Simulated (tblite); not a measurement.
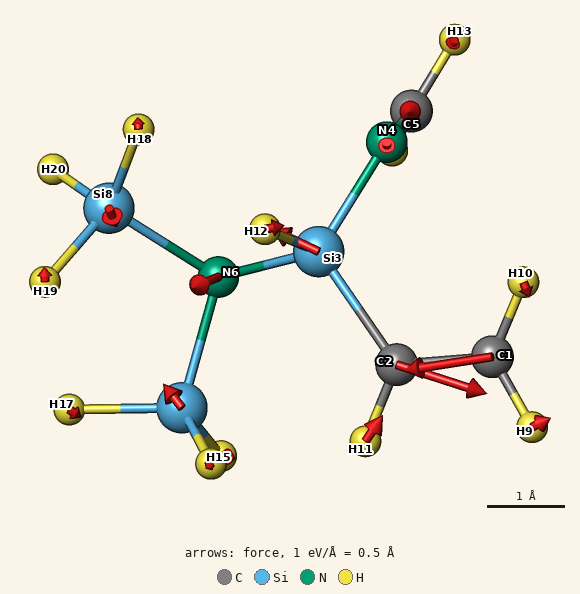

Starting geometry of C₃H₁₂N₂Si₃ with the computed forces as red arrows. A ball-and-stick model, seen at a tilt.

The calculation used GFN2-xTB geometry optimisation, gas phase in tblite. 

### Is this structure relaxed? If not, where do the atoms go?

It isn't relaxed: the largest force vector, on a C atom, is 2.58 eV/Å. The final displacements have little in common with the starting forces (cosine between the two patterns 0.22). After 201 geometry steps the energy has fallen by 26.3 kcal/mol. An H atom moves most after the best rigid fit: 1.31 Å. Largest moves by element: H 1.31 Å, N 0.74 Å, C 0.56 Å, Si 0.44 Å. Among the contacts that change: N–Si 1.808 → 1.740 Å, C–Si 1.833 → 1.875 Å, C–C 1.363 → 1.322 Å, N–Si 1.781 → 1.744 Å. Among the angles between lasting bonds that change: Si–N–Si 105.0° → 119.0°, Si–N–Si 106.1° → 119.9°, C–Si–N 115.2° → 106.2°. Among other motions, groups turn about N–Si by about 35°, C–Si by about 20°.

Run time: the GFN2-xTB geometry optimisation behind this (20 atoms in its input) took 2.2 s (wall time) on one thread of Intel Xeon Platinum 8488C, with a peak memory of 0.18 GiB. The host was shared with other jobs.
